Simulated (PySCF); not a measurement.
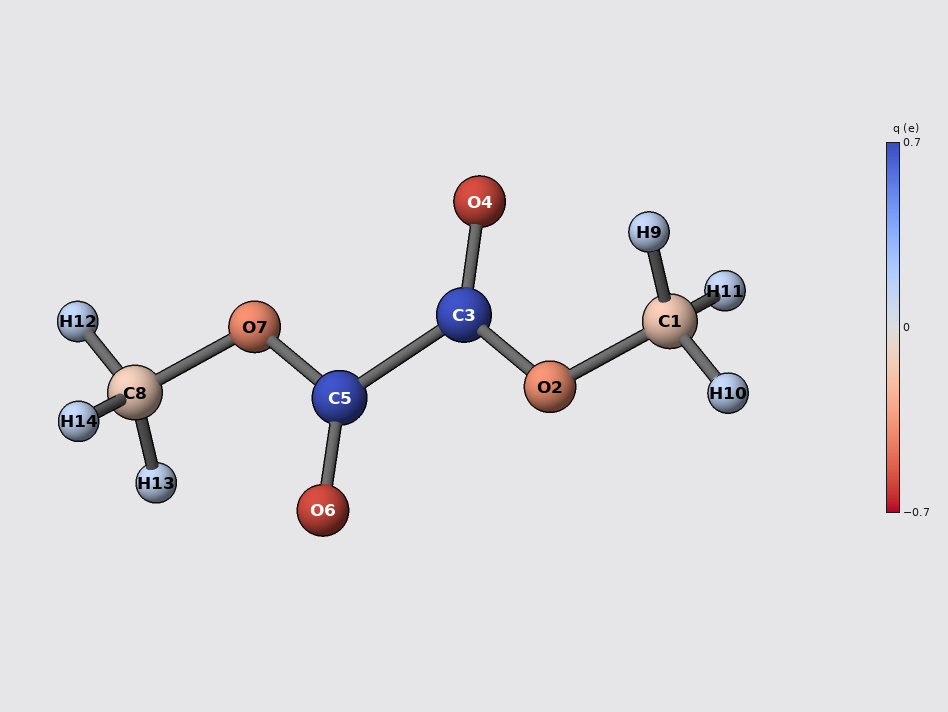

Atoms are coloured by their ESP-fitted charges. The computed structure is the end point of a PBE0-D3(BJ)/def2-SVP optimisation. No frequency run is at hand to confirm it as a minimum. Method: PBE0/pcSseg-1 in dimethylsulfoxide (IEF-PCM) (PySCF 2.14.0).

Give the ESP-fitted charges atom by atom.

```tsv
atom	value (e)
C1	−0.15
O2	−0.37
C3	0.68
O4	−0.57
C5	0.68
O6	−0.58
O7	−0.39
C8	−0.13
H9	0.14
H10	0.15
H11	0.14
H12	0.14
H13	0.13
H14	0.13
```

The PBE0/pcSseg-1 NMR shielding run behind this (14 atoms in its input) took 21 s of wall time on one thread of Intel Xeon Platinum 8488C, with a peak memory of 0.9 GiB. The host was shared with other jobs, which can slow a run.
